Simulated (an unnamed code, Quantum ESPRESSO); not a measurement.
# Ga2S2, 1 layer: the gap on the mesh at a withheld member of a series

**Set-up.** Quantum ESPRESSO 7.5, PBE, SG15 norm-conserving. Cell and atoms are relaxed under PBE (GBRV files) and held. Screened hybrids with norm-conserving files, screening 0.106 per bohr, fixed occupations, a 9×9×1 mesh with exchange on 3×3×1 q points. Levels count from the potential in the middle of the vacuum. The series steps the share of short-range exact exchange (0.25 is HSE06, 0 is PBE).

| share of short-range exact exchange | gap on the mesh (eV) |
| --- | --- |
| 0 | 2.419 |
| 0.1 | 2.797 |
| 0.15 | 2.988 |
| 0.2 | 3.183 |
| 0.25 | 3.372 |
| 0.3 | 3.547 |

One more run was made and is withheld. What is the gap on the mesh at 0.4?

**Fit.** The rows at 0.25 and 0.3 give a slope of (3.547 − (3.372))/(0.3 − (0.25)) = 3.5, so a straight line gives 3.897 eV. A parabola through these and the row at 0.2 gives 3.855 eV.

What the calculation gave: 3.907 eV. The line misses by −0.010 and the parabola by −0.052 eV. The line does better here.

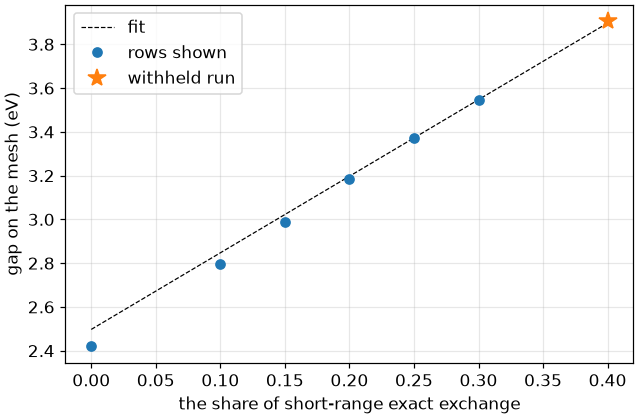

The rows shown, the fit and the withheld run.

Caveats: Gaps are those of the mesh; no spin-orbit coupling; the q mesh was not tested; the geometry stays that of PBE.

Measured cost of this study's runs, whether or not they are used above (GaS, 4 atoms), all on 4 MPI ranks of Arm Neoverse V1, shared host:

| program | run | level | k-mesh | cutoff | runs | wall time |
| --- | --- | --- | --- | --- | --- | --- |
| Quantum ESPRESSO's pw.x | SCF | PBE | 9×9×1 | 60 Ry | 1 | 22 s |
| Quantum ESPRESSO's pp.x | post-processing | PBE | – | – | 1 | 0.75 s |
| Quantum ESPRESSO's pw.x | SCF | screened hybrid | 9×9×1 | 60 Ry | 5 | 98 s to 3 min each |
| Quantum ESPRESSO's pp.x | post-processing | screened hybrid | – | – | 5 | 0.77 s each |
| Quantum ESPRESSO's pw.x | SCF | HSE06 | 9×9×1 | 60 Ry | 1 | 2.3 min |
| Quantum ESPRESSO's pp.x | post-processing | HSE06 | – | – | 1 | 0.77 s |

Each time is that of one step. Some steps read the files of earlier runs, which need not all be listed here.
